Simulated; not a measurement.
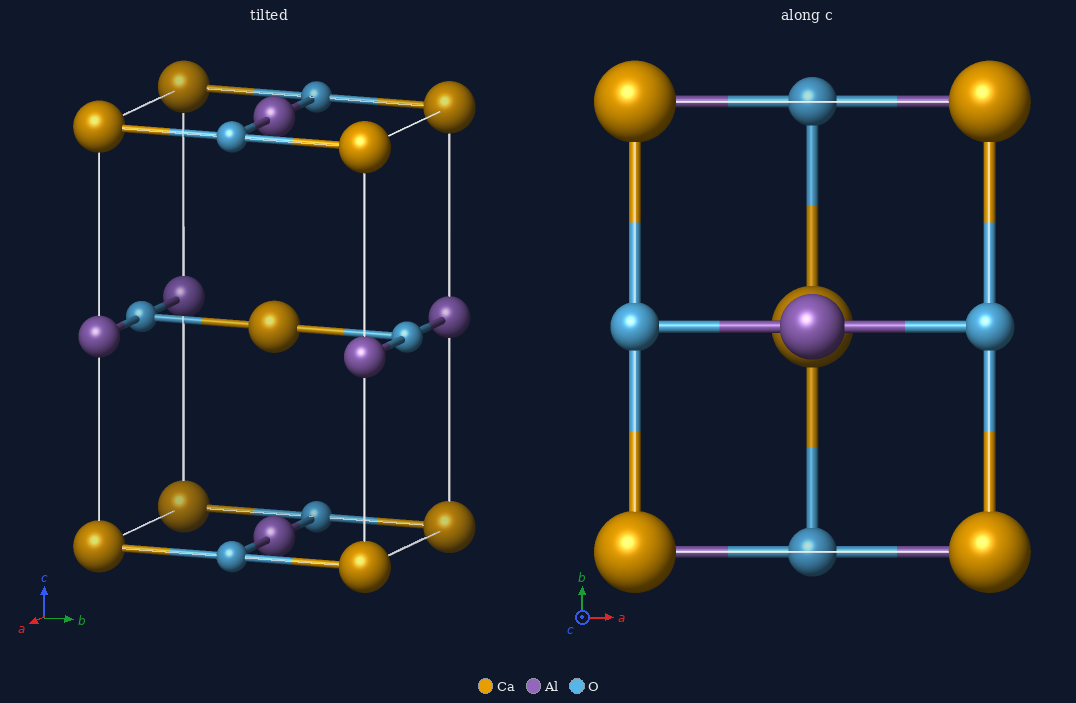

Shown here is a ball-and-stick view of the crystal, taken slightly off an axis and along the c axis. The edges of the conventional unit cell are marked. Cell: a = 3.82 Å, b = 4.84 Å, c = 7.23 Å, α = 90.00°, β = 90.00°, γ = 90.00°.

The structure comes from a random cell made by a generator, so it need not be a real form of the compound. Earlier steps of the study, as a rule a relaxation of our own, may have changed the cell and positions, so they can lie some per cent off the listed ones. The program was used for an electronic-structure calculation on it.

Describe the arrangement of the atoms.

Answer. The stoichiometry is CaAlO. It belongs to space group Immm (No. 71) and has a body-centred orthorhombic lattice. Content of the cell: 2 Ca, 2 Al, 2 O (Z = 2). Ca is surrounded by two O in a linear arrangement at about 2.4 Å. Al is coordinated by two O in a linear arrangement at about 1.9 Å. Each O atom is coordinated by two Ca and two Al in a distorted square planar arrangement (about 2.4 Å to Ca, 1.9 Å to Al). The bonds build CaAlO layers parallel to (001).

The calculation used an electronic-structure code, DFT PBE, scalar-relativistic, plane waves, PAW, with plane-wave cutoff 420 eV, k-points about 0.13 Å⁻¹ apart, Gaussian smearing of 0.1 eV, no spin polarisation.

What is the electronic character?

Answer. A metal: bands cross the Fermi level.

What are the atomic charges by Bader's partition?

Answer. Ca +1.29 e; Al +0.45 e; O -1.74 e.

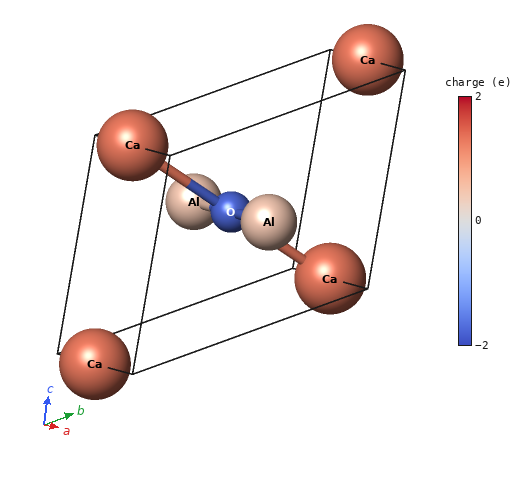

The atoms coloured by those charges. The run's cell of 3 atoms is drawn in a reduced setting, so axes and origin can differ from the first picture.

Is the structure relaxed at this level of theory?

Answer. Yes. All forces vanish to within 0.01 eV/Å. The pressure is 0.0 GPa, close to zero.

Timing: the PBE single point behind this (3 atoms in its input) took 3.9 min of wall time on one thread of Intel Xeon at 2.5 GHz (Skylake/Cascade Lake), with a peak memory of 1.1 GiB. Launch command: `dft run input.yaml --threads 1 --pin off --max-ram 2560MiB --backend cpu --events-out ev --progress --plain --runs-dir out`. The host was shared with other jobs. The program was a development build.
